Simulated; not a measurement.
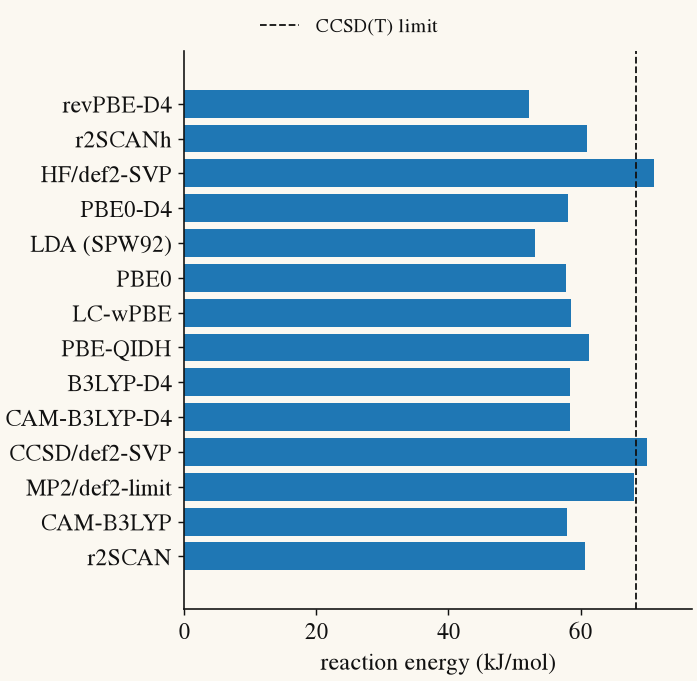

Electronic reaction energy of CH₃Cl₂In (Cl[CH](Cl)[InH2]) + HBr (Br) → CHBrCl₂ (ClC(Cl)Br) + InH₃ ([InH3]) (SMILES in brackets) at several levels (functionals in def2-TZVPP unless a basis is named), isolated molecules at PBE0-D4 triple-zeta geometries, minima by their frequencies, no zero-point or thermal terms. The line is frozen-core CCSD(T) at the basis limit (MP2 extrapolated from triple and quadruple zeta, plus CCSD(T) less MP2 in a smaller set). PBE-QIDH holds a correlation term that converges slowly with the basis, so part of the distance to the limit is basis error. No dispersion term is added to r2SCANh, PBE0, LC-wPBE, PBE-QIDH, CAM-B3LYP and r2SCAN. The distance of HF/def2-SVP and CCSD/def2-SVP to the limit includes basis error. Core potentials past Kr. The limit lies 4.5 kJ/mol from CCSD(T)/def2-TZVPP, so the line itself is uncertain by a part of that.

What range do the values span, the line included?

From 52.2 kJ/mol (revPBE-D4) to 71.1 kJ/mol (HF/def2-SVP).

Which level comes closest to the line (CCSD(T) limit), and which misses most?

Closest MP2/def2-limit (68.2 kJ/mol), against 68.4 kJ/mol; farthest revPBE-D4 (52.2 kJ/mol).

Known limits of this run: no scalar relativity up to krypton; outer-core shells are correlated without core-valence functions, which makes the correlated values less sure; spin-orbit coupling is left out, and with In it can shift these values.
